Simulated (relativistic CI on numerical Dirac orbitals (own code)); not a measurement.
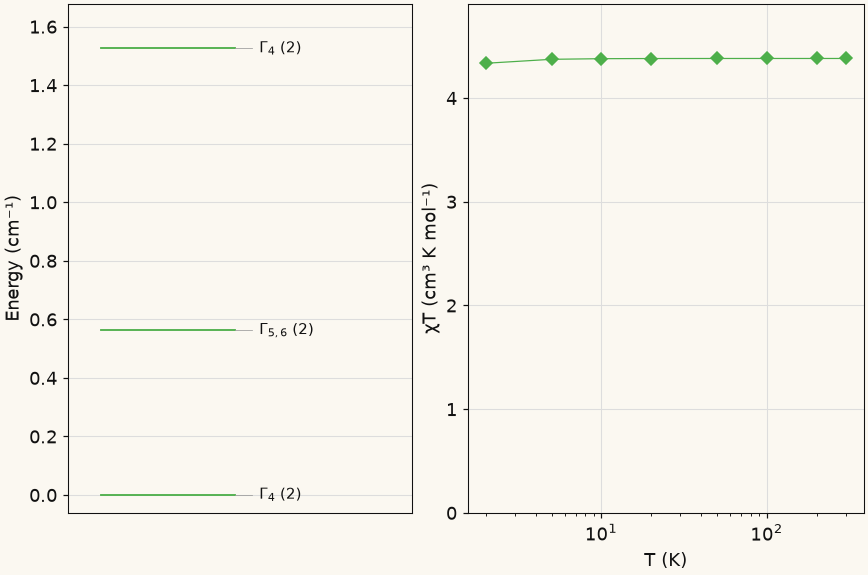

Co⁴⁺ (3d⁵) in a field of D3d symmetry with 10Dq = 13,000, Dσ = −980, Dτ = −340 cm⁻¹. Labels give the double-group representation and, in brackets, the degeneracy; the lowest 3 of 126 levels are drawn. The calculation used relativistic CI on Dirac orbitals, KLI exchange-only orbitals, Breit term, model QED, valence Slater integrals scaled by 0.65 (radial Dirac CI code). One open-shell configuration in a parametric field without covalency; powder susceptibility by Van Vleck's formula.

Q: Describe the ground state and the magnetism.

A: The free ion's lowest level is ⁶S₅/₂. The ground level is Γ₄, a Kramers doublet, with total spin S = 2.50 (from expectation values); its principal g values, for an effective spin of 1/2, are 2.00, 6.00 and 6.00. The next level lies at 0.56 cm⁻¹ (Γ₅,₆). The field lowers the ground state by 11 cm⁻¹ against the free ion. χT is 4.33 cm³ K mol⁻¹ at 2 K, 4.38 at 50 K and 4.38 at 300 K, an effective moment of 5.92 μB at room temperature.
